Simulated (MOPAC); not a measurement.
# PM7 run of CHF3 (trifluoromethane)

Aim: the vertical ionisation energy of CHF3 (trifluoromethane) at PM7, from 2 runs. 

Program for the calculation: MOPAC 23.2.5.

17 further runs of the same task are left out: 17 set aside as unsound or not needed.

**1. Starting point**

CHF3 has 5 atoms, charge 0, and is taken as a singlet. SMILES: `FC(F)F`. The shape was relaxed beforehand at PM7.

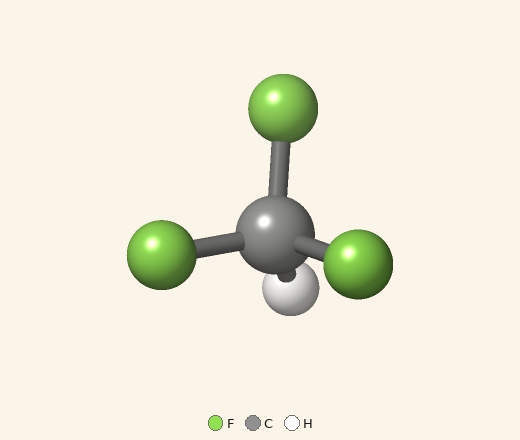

The structure, seen from a chosen angle (fluorine green, carbon grey, hydrogen white).

**2. Vibrational wavenumbers at PM7**

Input file input.mop:

```
FORCE THERMO PM7 AUX(PRECISION=6) T=10M THREADS=1
CHF3

F     -0.668364 1    -0.346513 1     1.049115 1
C      0.032371 1     0.110565 1     0.009900 1
F      1.010730 1    -0.781821 1    -0.152353 1
F     -0.767794 1    -0.075470 1    -1.041229 1
H      0.395725 1     1.178276 1     0.131095 1
```

On the command line:

```
$ mopac input.mop
```

input.out:

```text
MOPAC v23.2.5
PM7 CALCULATION RESULTS
[...]
           Empirical Formula: C H F3  =     5 atoms
      MOLECULAR POINT GROUP   :   C3v
[...]
 DIPOLE           X         Y         Z       TOTAL
 POINT-CHG.     1.038    -1.341    -1.899     2.546
 HYBRID        -0.155     0.200     0.283     0.380
 SUM            0.883    -1.141    -1.616     2.166
          GRADIENT NORM =   0.09170
[...]
          ZERO POINT ENERGY      15.145 KCAL/MOL
[...]
 FREQUENCY           418.95         F 1 -- F 3         +16.8% ( 98.8%)     22.5%
[...]
 FREQUENCY           586.20         C 2 -- F 4         +17.2% (104.4%)      2.3%
[...]
 FREQUENCY          1173.81         C 2 -- H 5         +83.2% ( 90.9%)      0.0%
[...]
 FREQUENCY          1295.49         C 2 -- F 4         +22.7% ( 75.9%)     52.3%
[...]
 FREQUENCY          1466.29         F 1 -- C 2         +29.7% ( 89.5%)     90.8%
[...]
 FREQUENCY          2594.14         C 2 -- H 5         +96.8% (100.0%)    100.0%
[...]
   TEMP. (K)   PARTITION FUNCTION   H.O.F.    ENTHALPY  HEAT CAPACITY ENTROPY
                                   KCAL/MOL   CAL/MOLE    CAL/K/MOL  CAL/K/MOL
 298.00  VIB.     0.1426D+01                   507.8410     4.6813     2.4099
         ROT.     0.1117D+05                   888.2803     2.9808    21.5030
         INT.     0.1593D+05                  1396.1213     7.6621    23.9129
         TRA.     0.5664D+27                  1480.4672     4.9680    38.6532
         TOT.                     -157.144    2876.5885    12.6301    62.5661
 200.00  VIB.     0.1123D+01                   150.7753     2.5851     0.9846
         ROT.     0.6140D+04                   596.1613     2.9808    20.3143
[...]
           FORCE CONSTANT IN CARTESIAN COORDINATES (Millidynes/A)
    ATOM   CHEMICAL       X               Y               Z
   NUMBER   SYMBOL  FORCE CONSTANT  FORCE CONSTANT  FORCE CONSTANT
      1       F        9.239002        0.783160        0.771189
      2       C       10.440316       10.261259        9.811426
      3       F        1.349533        8.672620        0.771199
      4       F        1.350313        1.721472        7.721566
      5       H        1.265978        1.602651        2.448450
[...]
 * JOB ENDED NORMALLY *
[...]
```

Run time: 0.06 s. Hardware: 1 thread of Arm Neoverse N1, shared host.

**3. The doublet cation: the energy at PM7**

Input file mol.mop:

```
PM7 DOUBLET 1SCF DISP CHARGE=1 THREADS=1 AUX(PRECISION=6)
CHF3

F -0.668364 1 -0.346513 1 1.049115 1
C 0.032371 1 0.110565 1 0.009900 1
F 1.010730 1 -0.781821 1 -0.152353 1
F -0.767794 1 -0.075470 1 -1.041229 1
H 0.395725 1 1.178276 1 0.131095 1
```

On the command line:

```
$ mopac mol.mop
```

mol.out:

```text
MOPAC v23.2.5
PM7 CALCULATION RESULTS
[...]
           Empirical Formula: C H F3  =     5 atoms
      MOLECULAR POINT GROUP   :   C3v
[...]
     SCF FIELD WAS ACHIEVED
[...]
                              SUM =        170.94337 KCAL/MOL = FINAL HEAT OF FORMATION
          TOTAL ENERGY            =      -1519.56213 EV
          ELECTRONIC ENERGY       =      -3309.04002 EV
          CORE-CORE REPULSION     =       1789.47789 EV
          COSMO AREA              =         79.30 SQUARE ANGSTROMS
          COSMO VOLUME            =         60.87 CUBIC ANGSTROMS
          IONIZATION POTENTIAL    =         21.747586 EV
          ALPHA SOMO LUMO (EV)    =        -21.748 -6.123
          BETA  SOMO LUMO (EV)    =        -23.333-13.968
          NO. OF ALPHA ELECTRONS  =         13
          NO. OF BETA  ELECTRONS  =         12
          MOLECULAR WEIGHT        =         70.0141         POINT GROUP:  C3v
[...]
                             CARTESIAN COORDINATES
   1    F       -0.668364000    -0.346513000     1.049115000
   2    C        0.032371000     0.110565000     0.009900000
   3    F        1.010730000    -0.781821000    -0.152353000
   4    F       -0.767794000    -0.075470000    -1.041229000
   5    H        0.395725000     1.178276000     0.131095000
           Empirical Formula: C H F3  =     5 atoms
      MOLECULAR POINT GROUP   :   C3v
[...]
              NET ATOMIC CHARGES AND DIPOLE CONTRIBUTIONS
  ATOM NO.   TYPE          CHARGE      No. of ELECS.   s-Pop       p-Pop
    1          F           0.068963        6.9310     1.97282     4.95822
    2          C           0.388702        3.6113     1.22860     2.38270
    3          F           0.068907        6.9311     1.97282     4.95828
    4          F           0.068945        6.9311     1.97281     4.95824
    5          H           0.404483        0.5955     0.59552
 DIPOLE           X         Y         Z       TOTAL
 POINT-CHG.     1.189     3.493     0.397     3.711
 HYBRID        -0.061    -0.179    -0.020     0.190
 SUM            1.128     3.315     0.376     3.521
[...]
                    (S**2)  =    0.753969
[...]
 * JOB ENDED NORMALLY *
[...]
```

It took 0.04 s on 1 thread of Arm Neoverse N1, shared host.

**4. Outcome**

At PM7:

| quantity | value |
| --- | --- |
| run 2, PM7: heat of formation | -157.1 kcal/mol |
| run 2, PM7: lowest harmonic wavenumber | 419 cm⁻¹ |
| run 2, PM7: highest harmonic wavenumber | 2594 cm⁻¹ |
| run 2, PM7: zero-point energy | 63.4 kJ/mol |
| doublet cation: total energy | -55.84288 Eh |
| doublet cation: HOMO energy (over α and β) | -21.75 eV |
| doublet cation: dispersion energy | -0.14 kJ/mol |
| doublet cation: heat of formation | 170.9 kcal/mol |
| doublet cation: ⟨S²⟩ | 0.754 |
| vertical ionisation energy (to the doublet cation) | 14.227 eV |

What this shows: Removing an electron at fixed nuclei costs 14.23 eV (328 kcal/mol). All 9 modes (run 2, PM7) are real, so the shape is a minimum at this level.
